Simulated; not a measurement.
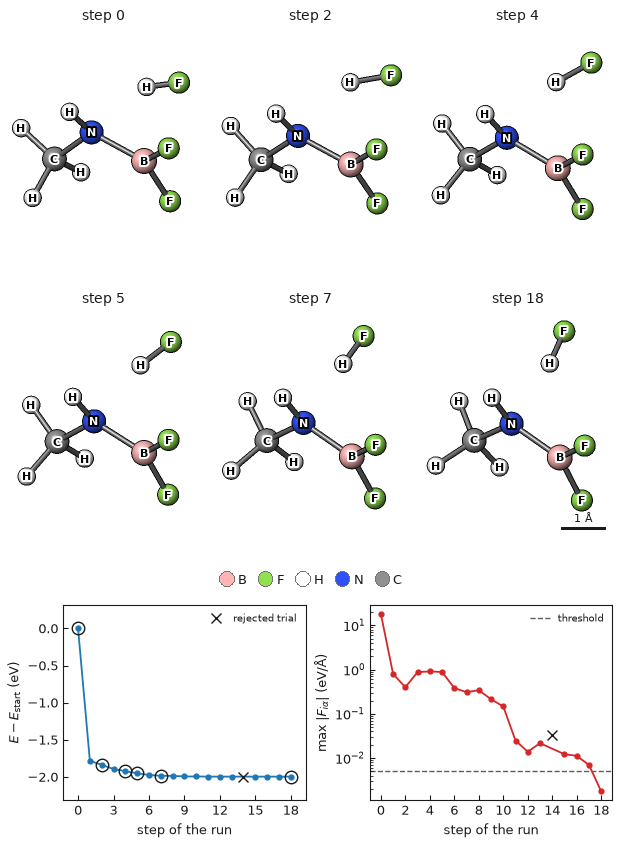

Frames of a relaxation of CH5BF3N (started from a transition state, displaced along its imaginary mode), marked on the history of the run. Style: ball-and-stick. Shown at a tilt.

Method: RKS PBE0-D4/def2-TZVP. (force threshold 0.005 eV/Å; at most 200 steps)

Describe the path.

Answer. The largest move after the best rigid fit is that of an F atom, 1.15 Å. Largest moves by element: F 1.15 Å, H 0.62 Å, B 0.35 Å, N 0.26 Å, C 0.14 Å. Some distances before and after: F–H 0.749 → 0.941 Å, B–F 1.332 → 1.323 Å, B–N 1.419 → 1.411 Å, C–N 1.449 → 1.457 Å. Bond angles that change, for instance: B–N–C 120.2° → 124.0°. After 17 accepted moves (18 points after the start) the energy has fallen by 1.996 eV. The largest force component goes from 18 to 0.0018 eV/Å. The line search rejected the trial step at point 14 of the run, counted from 0. Cost: 32 s on 8 threads of Arm Neoverse V2, on a shared host. From step 0 to 2: an F atom moves most (0.24 Å), energy −1.837 eV. From step 2 to 4: an F atom moves most (0.38 Å), energy −0.085 eV. From step 4 to 5: an F atom moves most (0.19 Å), energy −0.029 eV. From step 5 to 7: an F atom moves most (0.37 Å), energy −0.033 eV. From step 7 to 18: an F atom moves most (0.18 Å), energy −0.011 eV.

```
step  E − E(0), eV  largest force component, eV/Å      note
   0        0.0000                        18.4420          
   1       -1.7826                         0.8032          
   2       -1.8369                         0.3987          
   3       -1.8935                         0.8771          
   4       -1.9222                         0.9090          
   5       -1.9514                         0.8825          
   6       -1.9733                         0.3835          
   7       -1.9849                         0.3088          
   8       -1.9851                         0.3412          
   9       -1.9935                         0.2138          
  10       -1.9936                         0.1467          
  11       -1.9952                         0.0248          
  12       -1.9954                         0.0139          
  13       -1.9955                         0.0217          
  14       -1.9955                         0.0334  rejected
  15       -1.9956                         0.0122          
  16       -1.9956                         0.0112          
  17       -1.9956                         0.0070          
  18       -1.9956                         0.0018
```
